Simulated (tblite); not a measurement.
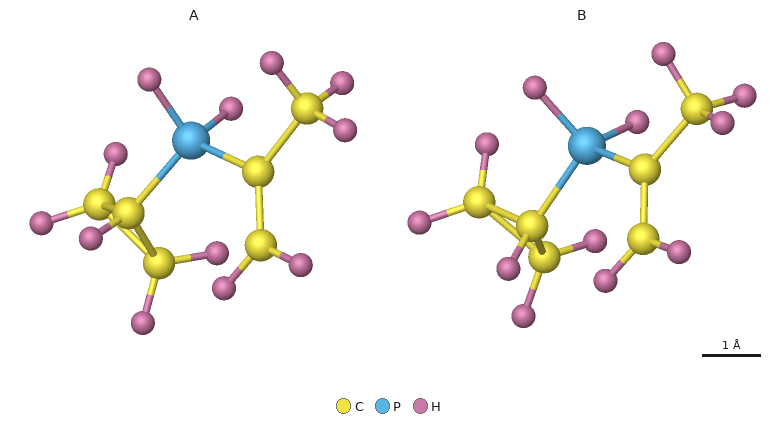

Two geometries of C₆H₁₂P (charge +1), drawn at one scale. One is the start of a relaxation, the other its converged end. Style: ball-and-stick. Shown from a free direction.

All numbers below come from tblite, GFN2-xTB geometry optimisation, gas phase. 

Which of the two is the end point?

Answer. Structure A is the relaxed one. After 115 geometry steps the energy has fallen by 40.3 kJ/mol. The atom that moves furthest after the best rigid fit is an H atom (0.74 Å). By element the largest moves are H 0.74 Å, C 0.36 Å, P 0.19 Å. Among the contacts that change: H–P 1.433 → 1.378 Å, C–H 1.119 → 1.079 Å, C–C 1.488 → 1.513 Å, H–P 1.404 → 1.381 Å. Among the angles between lasting bonds that change: H–P–H 111.8° → 103.4°, C–C–H 111.9° → 118.8°, P–C–C 111.7° → 118.2°. Among other motions, torsion angles change about C–P by about 30°.

The GFN2-xTB geometry optimisation behind this (19 atoms in its input) took 0.62 s of wall time on one thread of Arm Neoverse V2, with a peak memory of 0.18 GiB. The host was shared with other jobs, which can slow a run.
